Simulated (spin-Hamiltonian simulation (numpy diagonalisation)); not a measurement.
# Simulated EPR of Cr⁵⁺

The curve is the simulated first-derivative EPR signal of Cr⁵⁺ in a powder at 9.5 GHz. The parameters are chosen ones, not those of a real sample.

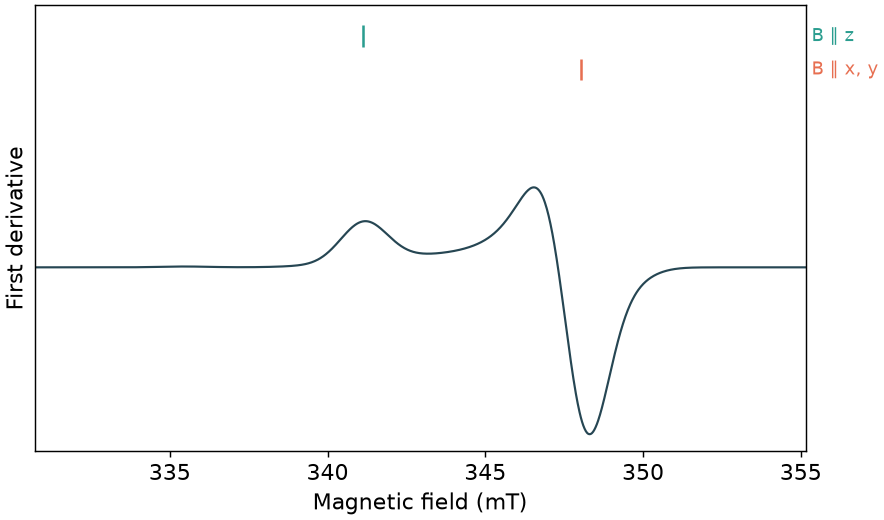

Parameters: spin S = 1/2; g = 1.9502, 1.9520 and 1.9897 along x, y and z; A⊥(⁵³Cr) = 19.0 MHz and A∥(⁵³Cr) = 106 MHz for the 9.5 % of Cr atoms that are ⁵³Cr; four neighbouring C atoms with an isotropic coupling of 17.7 MHz and a dipolar one of 2.20 MHz to ¹³C; line width 1.5 mT from peak to peak.

The marks above the curve show where single crystallites absorb with the field along the named axis, hyperfine splitting left out. The main signal is spread out because g depends on direction. It starts near 341.1 mT, where crystallites with the axis of largest g (1.9897) along the field absorb, and ends near 348.0 mT (g = 1.9502). Only 9.5 % of Cr atoms are ⁵³Cr, so its hyperfine splitting of 0.70 to 3.8 mT hardly shows.
